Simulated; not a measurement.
**Single-point calculation of SnSiH4F**

SnSiH4F, multiplicity 2, SMILES [F][SnH][SiH3], computed with BLYP/def2-SVPD, UKS, core potentials def2-SVPD.

The geometry comes from this level: PBE0-D4/def2-TZVP.

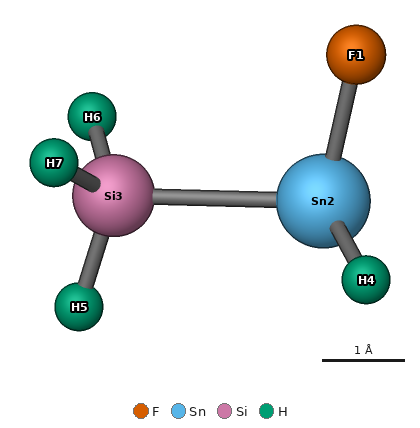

**Figure 1.** The structure (ball-and-stick view, seen at a tilt; atoms are numbered from 1 in the order of the input). Sticks mark near contacts. Bond lengths as drawn: F–Sn 1.94 Å, H–Si 1.48 to 1.49 Å, H–Sn 1.73 Å and Si–Sn 2.60 Å.

Input
```yaml
crystal:
  periodic: [false, false, false]
  atoms:
    - {symbol: F, position_ang: [-1.714900, -1.551600, 1.206400]}
    - {symbol: Sn, position_ang: [-0.213100, -1.538700, -0.022400]}
    - {symbol: Si, position_ang: [0.610300, 0.926300, 0.055100]}
    - {symbol: H, position_ang: [-0.966800, -2.036400, -1.499300]}
    - {symbol: H, position_ang: [1.728400, 1.060500, -0.914800]}
    - {symbol: H, position_ang: [1.101600, 1.204000, 1.427100]}
    - {symbol: H, position_ang: [-0.484400, 1.867800, -0.297800]}
basis:
  gaussian:
    orbitals: def2-SVPD
magnetization:
  spin_polarized: true
  initial_magnetization: 1
hamiltonian:
  xc: {name: BLYP}
accuracy: high
output: {orbitals: {seedname: orbitals}}
```

Run on 1 thread of Arm Neoverse V2, 24 GiB of memory available, shared host.

Run as:
```bash
dft run in.yaml --threads 1 --pin off --max-ram 2610MiB --events-out events.jsonl --progress --plain --runs-dir runs
```

Log
```
Functional definition: BLYP
  name "BLYP"
  parameter beta = 0.0042
  parameter a = 0.04918
  parameter b = 0.132
  parameter c = 0.2533
  parameter d = 0.349
  exchange = b88_x(beta = beta)
  correlation = lyp_c(a = a, b = b, c = c, d = d)
2359 factors; integrals over basis functions are off by at most 3.7e-9 eV
mean field evaluation 1: about -16480.4002 eV, gradient 3.2e1 eV
mean field evaluation 2: about -16410.4047 eV, gradient 1.3e2 eV
mean field evaluation 4: about -16484.1710 eV, gradient 7.0e0 eV
mean field evaluation 8: about -16484.4786 eV, gradient 4.9e-1 eV
mean field evaluation 16: about -16484.4799 eV, gradient 2.1e-4 eV
mean field -16484.47994013 eV, -605.7934642178 hartree, gradient 7.4e-8 eV, S^2 0.751192; 0 other end points of the search recorded, 0 dependent functions left out
reference -16484.47999962 eV, -605.7934664040 hartree; 25, 24 occupied and 86, 87 virtual orbitals, 2359 factors
Total energy: -16484.47999962 eV, -605.7934664040 hartree
```

Summary

```csv
quantity,value
outcome,converged
total energy,−605.793466 hartree
basis functions,111
⟨S²⟩,0.751
SCF solution under orbital rotations,stable
HOMO (either spin),−5.13 eV
LUMO (either spin),−4.35 eV
wall time,16 s
peak memory,0.4 GiB
```
